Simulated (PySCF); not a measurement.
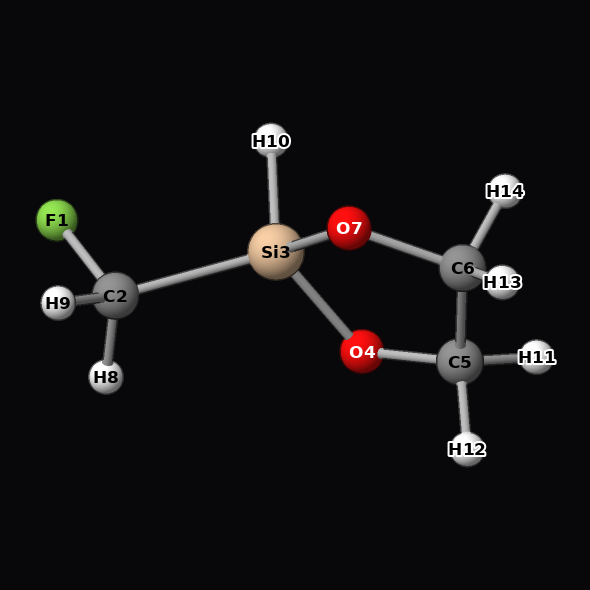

The questions are on isotropic NMR shieldings of the H atoms. Geometry: a distorted geometry made from a computed GFN2-xTB structure, not a minimum. Properties computed with GIAO PBE0/pcSseg-1 NMR shielding, non-relativistic, gas phase (PySCF 2.14.0).

Give the isotropic NMR shieldings of the H atoms atom by atom.

```
atom  σ (ppm)
  H8    25.50
  H9    25.19
 H10    26.23
 H11    25.94
 H12    27.04
 H13    26.23
 H14    27.36
```

Time and hardware: the PBE0/pcSseg-1 NMR shielding run behind this (14 atoms in its input) took 12 s (wall time) on one thread (processor not recorded).
